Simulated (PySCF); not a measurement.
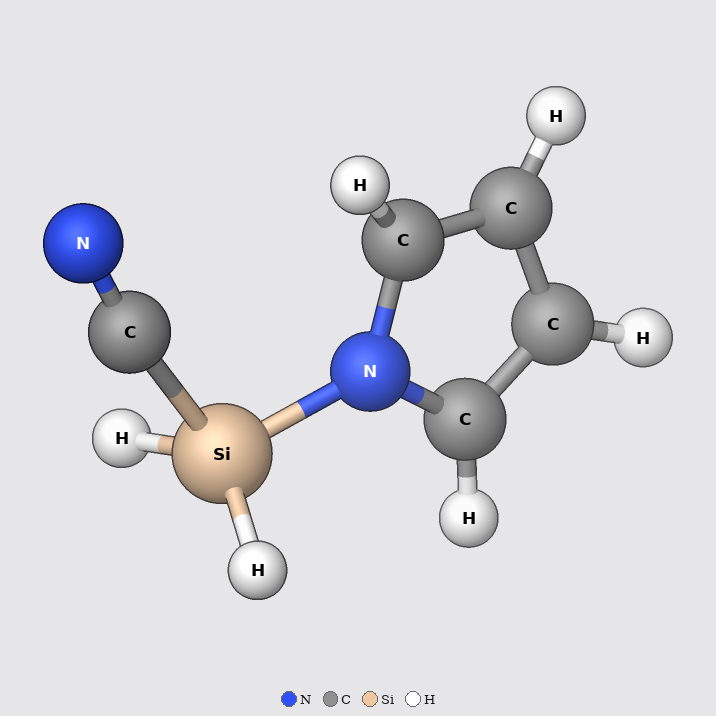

Geometry: a frame of a GFN2-xTB molecular-dynamics simulation, not a minimum. Method: PBE0/pcSseg-1, gas phase (PySCF 2.14.0).

### Give the dipole moment at this level.

4.45 D.

### What is the HOMO energy (Kohn–Sham orbital)?

−6.57 eV.

### Give the LUMO energy (Kohn–Sham orbital) at this level.

−0.94 eV.

Run time: the PBE0/pcSseg-1 NMR shielding run behind this (14 atoms in its input) took 56 s (wall time) on one thread (processor not recorded).
